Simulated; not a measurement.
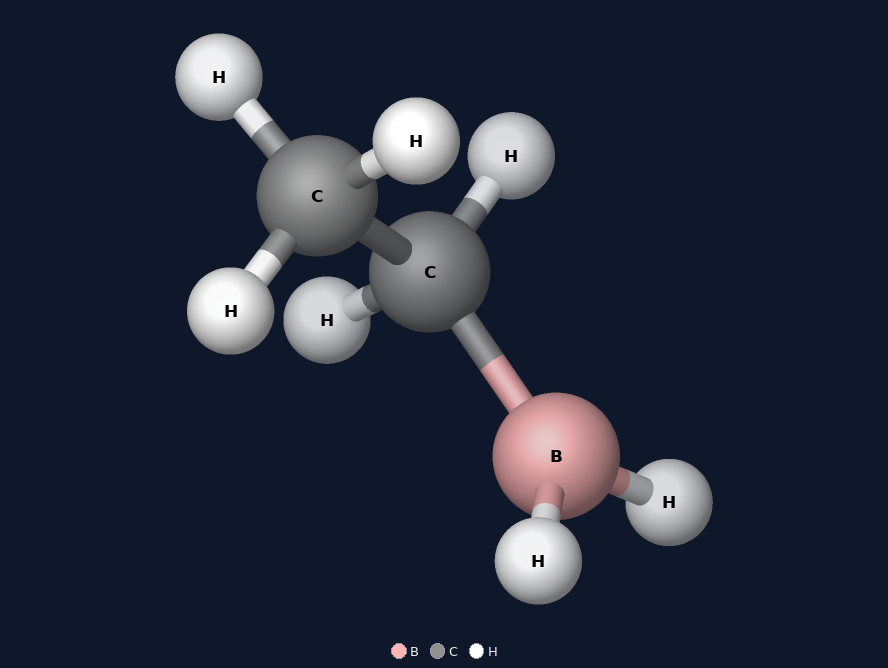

Computed geometry: PBE0-D4/def2-TZVP optimisation. Level of theory: RKS PBE0-D4/def2-TZVP.

### Give the dispersion correction at this level.

−10.0 kJ/mol.

### Give the harmonic zero-point energy at this level.

221.7 kJ/mol.

### Give the dipole moment at this level.

0.72 D.

Time and hardware: the PBE0-D4/def2-TZVP vibrational analysis behind this (10 atoms in its input) needed 45 s of wall time on 4 threads of Arm Neoverse V1. The host was shared, and the program was a development build.
